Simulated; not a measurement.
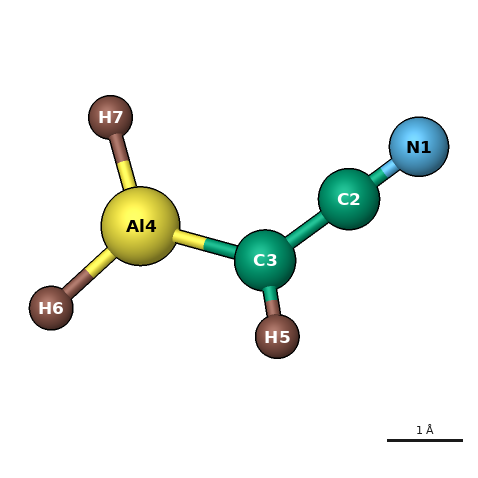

Atoms carry their numbers in the input. The species has charge −1 and is a spin singlet. The computed structure is the end point of a PBE0-D4/def2-TZVPD optimisation. No frequency run is at hand to confirm it as a minimum.

What are the angles N1–C2–C3, C2–C3–Al4, C2–C3–H5, Al4–C3–H5, C3–Al4–H6, C3–Al4–H7, H6–Al4–H7?

```csv
angle,degrees
N1–C2–C3,179.3
C2–C3–Al4,127.3
C2–C3–H5,113.6
Al4–C3–H5,119.1
C3–Al4–H6,120.4
C3–Al4–H7,125.2
H6–Al4–H7,114.5
```

Timing: the PBE0-D4/def2-TZVPD run behind this (7 atoms in its input) took 27 s of wall time on 2 threads of Arm Neoverse V1. The host was shared, and the program was a development build.
